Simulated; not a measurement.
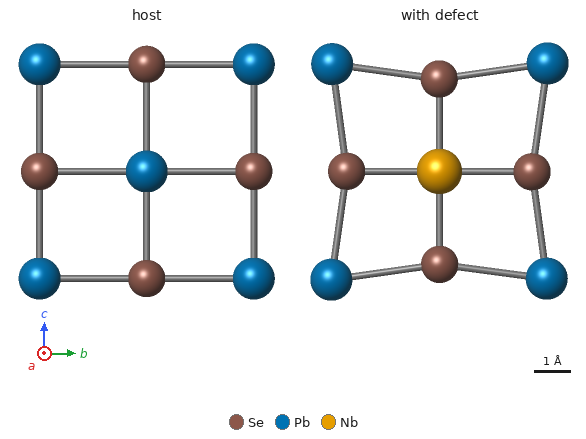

Left: perfect PbSe. Right: the same region with one point defect, after relaxing the atoms in a supercell of 64 sites. A ball-and-stick model of the atoms within 4.6 Å of one point, in a slice 3.4 Å thick across the line of sight, seen along the a axis.

Level of theory: DFT, PBEsol, PAW, plane waves. Set-up: plane-wave cutoff 420 eV; k-point mesh 1 × 1 × 1; mesh shifted by (0.25, 0.25, 0.25); no spin polarisation. Fermi-Dirac smearing of 0.01 eV. A uniform background neutralises the charged cell. The axes drawn are those of the host's conventional cell.

### What kind of defect was made?

A lead atom is replaced by niobium.

The charge state of the cell is +3.

### How does the lattice respond?

In the host the Pb atom has 6 Se at 3.05 Å; the Nb atom ends with 6 Se at 2.63 to 2.65 Å. Of the host's atoms, a selenium atom moves furthest from its site, by 0.42 Å.

Limits of the set-up: the cell is charged, on a uniform background, and energies carry no finite-size correction.

Cost: the PBEsol relaxation behind this (64 atoms in its input) took 7.1 s of wall time on one NVIDIA GB200 GPU, with 8 threads of Arm Neoverse V2. The machine was shared, so the time is rough. The program was a development build.
